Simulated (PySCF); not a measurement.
# CH7B3ClN: core binding energies at several levels of theory

How much do the core binding energies of CH7B3ClN (`BN(B)B(C)Cl`) depend on the level of theory, and what does each level cost?

The runs use PySCF 2.14.0, with density-fitted response routines of our own; the level of theory stands in each step. All values are computed, except where a source is named. Atoms count from 0, in the outputs and in this text.

### Step 1. Starting geometry

13 atoms, charge 0, multiplicity 1; geometry from: GFN2-xTB. The atoms were then displaced at random by about 0.01 Å, so the start is not that level's minimum.

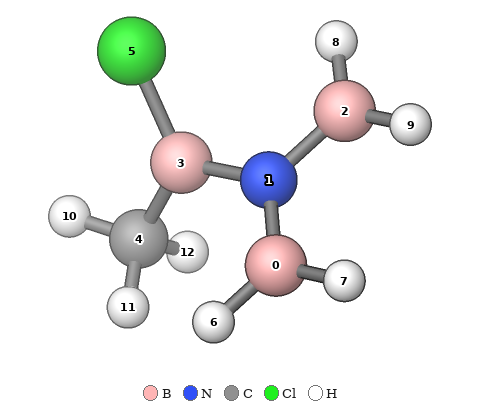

The starting geometry (boron pink, nitrogen blue, carbon grey, chlorine green, hydrogen white), atoms numbered.

### Step 2. Optimising the geometry at PBE0-D3(BJ)/def2-SVP

What the job is given:

```
{"job": {"xc": "PBE0", "basis": "def2-SVP", "d3": "d3bj", "grid": 1, "shake": 0.01, "kind": "geom"}, "charge": 0, "multiplicity": 1}
B     -0.991320     1.193550    -0.587440
N     -0.731780    -0.053930    -0.007630
B     -1.706010    -1.110100    -0.076340
B      0.576860    -0.270370     0.671340
C      1.928790     0.136240     0.030530
Cl     0.511350    -1.045290     2.201160
H     -0.221850     2.085560    -0.512360
H     -2.022750     1.391250    -1.126620
H     -1.421120    -2.153980     0.390690
H     -2.715470    -0.920700    -0.579050
H      2.756860     0.026990     0.737330
H      1.930180     1.169980    -0.310840
H      2.112080    -0.466090    -0.841100
```

Command:

```bash
$ OMP_NUM_THREADS=1 python probes_run.py task.json out
```

This one command runs all jobs of the session in turn.

Standard output:

```text
step   0  E = -631.29384349  max force = 0.028814
step   1  E = -631.29989014  max force = 0.011591
step   2  E = -631.30040797  max force = 0.006301
step   3  E = -631.30051475  max force = 0.002832
step   4  E = -631.30059697  max force = 0.001620
step   5  E = -631.30062294  max force = 0.000995
step   6  E = -631.30065570  max force = 0.000489
step   7  E = -631.30071332  max force = 0.000597
step   8  E = -631.30072638  max force = 0.000777
step   9  E = -631.30073861  max force = 0.000649
step  10  E = -631.30055158  max force = 0.002481
step  11  E = -631.30078954  max force = 0.001480
step  12  E = -631.30083355  max force = 0.001235
step  13  E = -631.30094664  max force = 0.000944
step  14  E = -631.30102707  max force = 0.000883
step  15  E = -631.30106228  max force = 0.000587
step  16  E = -631.30110616  max force = 0.000985
step  17  E = -631.30112666  max force = 0.001006
step  18  E = -631.30115371  max force = 0.001023
step  19  E = -631.30116559  max force = 0.000411
optimisation converged
```

Wall time 2 min (1 thread of Arm Neoverse V1, shared host); peak memory 0.49 GiB.

Step by step: (the energy doesn't fall at every step)

```
step  energy from step 0 (eV)  largest force component (eV/Å)
   0                   0.0000                          1.4817
   1                  -0.1645                          0.5960
   2                  -0.1786                          0.3240
   3                  -0.1815                          0.1456
   4                  -0.1838                          0.0833
   5                  -0.1845                          0.0512
   6                  -0.1854                          0.0251
   7                  -0.1869                          0.0307
   8                  -0.1873                          0.0400
   9                  -0.1876                          0.0334
  10                  -0.1825                          0.1276
  11                  -0.1890                          0.0761
  12                  -0.1902                          0.0635
  13                  -0.1933                          0.0485
  14                  -0.1955                          0.0454
  15                  -0.1964                          0.0302
  16                  -0.1976                          0.0507
  17                  -0.1982                          0.0517
  18                  -0.1989                          0.0526
  19                  -0.1992                          0.0211
```

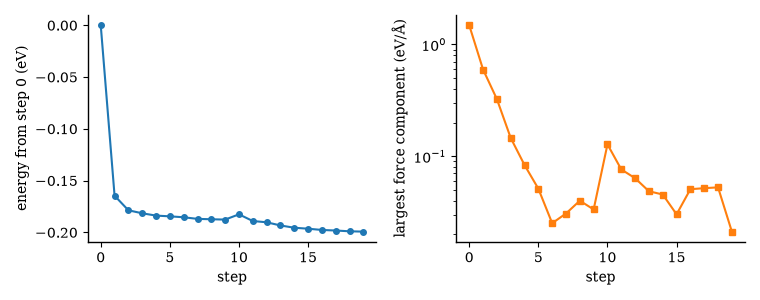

Energy and largest force along the relaxation.

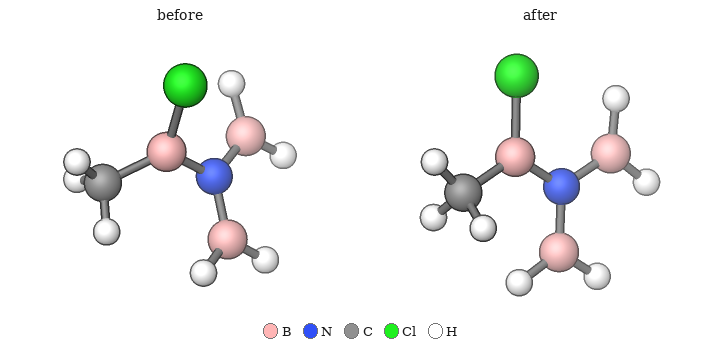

The geometry before (left) and after (right).

Close pairs (by a distance rule), those that changed most:

```
  bond  before (Å)  after (Å)  change (Å)
 B2–H9       1.144      1.205      +0.062
B3–Cl5       1.716      1.770      +0.054
 B0–N1       1.400      1.441      +0.041
C4–H12       1.075      1.103      +0.027
 N1–B3       1.490      1.463      -0.027
 B0–H6       1.180      1.205      +0.025
 B0–H7       1.181      1.205      +0.024
 B2–H8       1.179      1.202      +0.024
```

The next job starts from the end point, and lists it.

```
                         at the end point                value
rotational constants (GHz, main isotopes)  3.974, 2.308, 1.474
                        dipole moment (D)                 1.21
```

### Step 3. Core holes by ΔSCF: SCAN, X2C

What the job is given:

```
{"job": {"kind": "xps"}, "charge": 0, "multiplicity": 1}
B      1.271382     0.076421     0.860050
N      1.298382    -1.043776     1.766381
B      0.063454    -1.772231     1.951706
B      2.548435    -1.393113     2.441997
C      3.876148    -0.575556     2.295124
Cl     2.588351    -2.820404     3.488608
H      2.264566     0.728987     0.660966
H      0.240965     0.354145     0.300581
H      0.009302    -2.713006     2.698315
H     -0.909879    -1.407830     1.341284
H      4.683651    -0.983211     2.915884
H      3.719103     0.481133     2.566589
H      4.212349    -0.565951     1.245082
```

Method: delta-SCF UKS SCAN, pcX-2 on the ionised atom, pcseg-1 elsewhere, spin-free X2C.

Standard output:

```text
ground state, core basis on atom 0 (B), 154 functions
  cycle   1  E = -633.10431990  |g| = 4.95e-01
  cycle   2  E = -633.06909900  |g| = 6.17e-01
  cycle   3  E = -633.16440015  |g| = 1.06e-01
  cycle   4  E = -633.16693541  |g| = 3.27e-02
  cycle   5  E = -633.16719928  |g| = 6.41e-03
  cycle   6  E = -633.16721138  |g| = 2.51e-03
  cycle   7  E = -633.16721200  |g| = 8.53e-04
  cycle   8  E = -633.16721050  |g| = 2.23e-04
  E(ground) = -633.18238243 Eh
hole in B 1s of atom 0
  cycle   1  E = -625.53422551  |g| = 1.15e+00
  cycle   2  E = -623.34082182  |g| = 2.00e+00
  cycle   3  E = -625.72796258  |g| = 5.45e-01
  cycle   4  E = -625.92520777  |g| = 1.92e-01
  cycle   5  E = -625.92167136  |g| = 2.14e-01
  cycle   6  E = -625.94490414  |g| = 3.00e-02
  cycle   7  E = -625.94537389  |g| = 1.76e-02
  cycle   8  E = -625.94560859  |g| = 7.52e-03
  cycle   9  E = -625.94569635  |g| = 4.50e-03
  cycle  10  E = -625.94574356  |g| = 3.94e-03
  cycle  11  E = -625.94577794  |g| = 2.23e-03
  cycle  12  E = -625.94579059  |g| = 1.20e-03
  cycle  13  E = -625.94579300  |g| = 5.79e-04
  cycle  14  E = -625.94579417  |g| = 2.51e-04
  E(ion) = -625.96055339 Eh   <S^2> = 0.8547   hole on atom = 1.000   binding energy = 196.516 eV
ground state, core basis on atom 1 (N), 154 functions
  cycle   1  E = -633.18702603  |g| = 7.18e-02
  cycle   2  E = -633.18702397  |g| = 1.06e-02
  cycle   3  E = -633.18698913  |g| = 1.52e-02
  cycle   4  E = -633.18705545  |g| = 2.35e-03
  cycle   5  E = -633.18705803  |g| = 3.33e-04
  E(ground) = -633.19875189 Eh
hole in N 1s of atom 1
  cycle   1  E = -617.57903090  |g| = 1.87e+00
  cycle   2  E = -616.72590780  |g| = 2.19e+00
  cycle   3  E = -618.20066315  |g| = 4.58e-01
  cycle   4  E = -618.24829893  |g| = 2.74e-01
  cycle   5  E = -618.29257997  |g| = 6.60e-02
  cycle   6  E = -618.29467797  |g| = 1.53e-02
  cycle   7  E = -618.29478842  |g| = 6.18e-03
  cycle   8  E = -618.29480898  |g| = 1.35e-03
  cycle   9  E = -618.29481172  |g| = 6.42e-04
  cycle  10  E = -618.29481131  |g| = 1.34e-04
  E(ion) = -618.30421184 Eh   <S^2> = 0.7657   hole on atom = 1.000   binding energy = 405.301 eV
ground state, core basis on atom 3 (B), 154 functions
  cycle   1  E = -633.16963307  |g| = 5.62e-02
  cycle   2  E = -633.16925451  |g| = 5.20e-02
  cycle   3  E = -633.16992712  |g| = 1.60e-02
  cycle   4  E = -633.16999715  |g| = 3.69e-03
  cycle   5  E = -633.17000023  |g| = 6.32e-04
  cycle   6  E = -633.17000028  |g| = 2.47e-04
  E(ground) = -633.18551629 Eh
hole in B 1s of atom 3
  cycle   1  E = -625.49222758  |g| = 1.18e+00
  cycle   2  E = -623.12698435  |g| = 2.26e+00
  cycle   3  E = -625.79754015  |g| = 4.23e-01
  cycle   4  E = -625.89782790  |g| = 1.61e-01
  cycle   5  E = -625.90567325  |g| = 9.80e-02
  cycle   6  E = -625.90994667  |g| = 4.45e-02
  cycle   7  E = -625.91087470  |g| = 1.43e-02
  cycle   8  E = -625.91097089  |g| = 4.86e-03
  cycle   9  E = -625.91099557  |g| = 6.46e-03
  cycle  10  E = -625.91100848  |g| = 4.22e-03
  cycle  11  E = -625.91101727  |g| = 1.34e-03
  cycle  12  E = -625.91101918  |g| = 8.34e-04
  cycle  13  E = -625.91102060  |g| = 4.80e-04
  E(ion) = -625.92419717 Eh   <S^2> = 0.7870   hole on atom = 1.000   binding energy = 197.591 eV
ground state, core basis on atom 4 (C), 154 functions
  cycle   1  E = -633.17375711  |g| = 5.75e-02
  cycle   2  E = -633.17368432  |g| = 2.30e-02
  cycle   3  E = -633.17367787  |g| = 2.35e-02
  cycle   4  E = -633.17383123  |g| = 2.25e-03
  cycle   5  E = -633.17383466  |g| = 5.11e-04
  cycle   6  E = -633.17383429  |g| = 7.37e-05
  E(ground) = -633.18713402 Eh
hole in C 1s of atom 4
  cycle   1  E = -621.94033766  |g| = 1.50e+00
  cycle   2  E = -621.41924142  |g| = 1.70e+00
  cycle   3  E = -622.44818075  |g| = 3.33e-01
  cycle   4  E = -622.47905910  |g| = 1.84e-01
  cycle   5  E = -622.49820478  |g| = 3.70e-02
  cycle   6  E = -622.49880740  |g| = 8.45e-03
  cycle   7  E = -622.49881442  |g| = 8.60e-03
  cycle   8  E = -622.49885061  |g| = 1.70e-03
  cycle   9  E = -622.49885276  |g| = 6.59e-04
  cycle  10  E = -622.49885319  |g| = 3.12e-04
  E(ion) = -622.51046197 Eh   <S^2> = 0.7660   hole on atom = 1.000   binding energy = 290.527 eV
ground state, core basis on atom 5 (Cl), 165 functions
  cycle   1  E = -633.36032364  |g| = 4.85e-01
  cycle   2  E = -633.36038978  |g| = 4.93e-02
  cycle   3  E = -633.36007005  |g| = 5.11e-02
  cycle   4  E = -633.36071888  |g| = 1.51e-02
  cycle   5  E = -633.36076533  |g| = 3.45e-03
  cycle   6  E = -633.36076676  |g| = 8.80e-04
  cycle   7  E = -633.36076766  |g| = 1.41e-04
  E(ground) = -633.35779300 Eh
hole in Cl 1s of atom 5
  cycle   1  E = -528.16051728  |g| = 5.47e+00
  cycle   2  E = -528.65081329  |g| = 2.15e+00
  cycle   3  E = -529.15280350  |g| = 7.28e-01
  cycle   4  E = -529.35304788  |g| = 3.10e-01
  cycle   5  E = -529.39157180  |g| = 1.52e-01
  cycle   6  E = -529.40132619  |g| = 3.17e-02
  cycle   7  E = -529.40165993  |g| = 1.60e-02
  cycle   8  E = -529.40179176  |g| = 3.15e-03
  cycle   9  E = -529.40179667  |g| = 8.81e-04
  cycle  10  E = -529.40179772  |g| = 1.42e-04
  E(ion) = -529.40761303 Eh   <S^2> = 0.7520   hole on atom = 1.000   binding energy = 2828.628 eV
hole in Cl 2p of atom 5
  cycle   1  E = -625.29619221  |g| = 1.70e+00
  cycle   2  E = -625.31956071  |g| = 1.23e+00
  cycle   3  E = -625.71297259  |g| = 2.82e-01
  cycle   4  E = -625.74191441  |g| = 1.77e-01
  cycle   5  E = -625.75593232  |g| = 5.21e-02
  cycle   6  E = -625.75709391  |g| = 1.68e-02
  cycle   7  E = -625.75723200  |g| = 4.02e-03
  cycle   8  E = -625.75723897  |g| = 1.26e-03
  cycle   9  E = -625.75723954  |g| = 2.06e-04
  E(ion) = -625.76396887 Eh   <S^2> = 0.7516   hole on atom = 1.001   binding energy = 206.638 eV
  2p3/2 = 206.057 eV   2p1/2 = 207.710 eV
```

Run time: 46 s. Hardware: 1 thread of Arm Neoverse V1, shared host; peak memory 0.69 GiB.

The holes in one table. −ε is the ground-state orbital energy:

```
       hole  stands for                environment  ΔSCF (eV; 2p as the shell's mean)  −ε (eV)   ⟨S²⟩
  B1s on B0      B0, B2     boron bonded to N, 2 H                  196.52 (doubtful)    180.8  0.855
  N1s on N1          N1     nitrogen bonded to 3 B                             405.30    386.6  0.766
  B1s on B3          B3   boron bonded to C, Cl, N                             197.59    182.0  0.787
  C1s on C4          C4  methyl carbon bonded to B                             290.53    273.3  0.766
Cl1s on Cl5         Cl5       chlorine bonded to B                            2828.63   2763.6  0.752
Cl2p on Cl5         Cl5       chlorine bonded to B                             206.61    193.4  0.752
```

Each hole run stands for the others of its class of like atoms.

Doubtful: the ion did not converge, its hole moved, or its ⟨S²⟩ is well above 0.75.

With the spin-orbit splitting: Cl5 2p3/2 206.06, 2p1/2 207.71 eV. The table gives each 2p level as the mean over the whole 2p shell (two parts 2p3/2, one part 2p1/2), which differs a little from the single hole in the log.

[end of part 1 of 4]
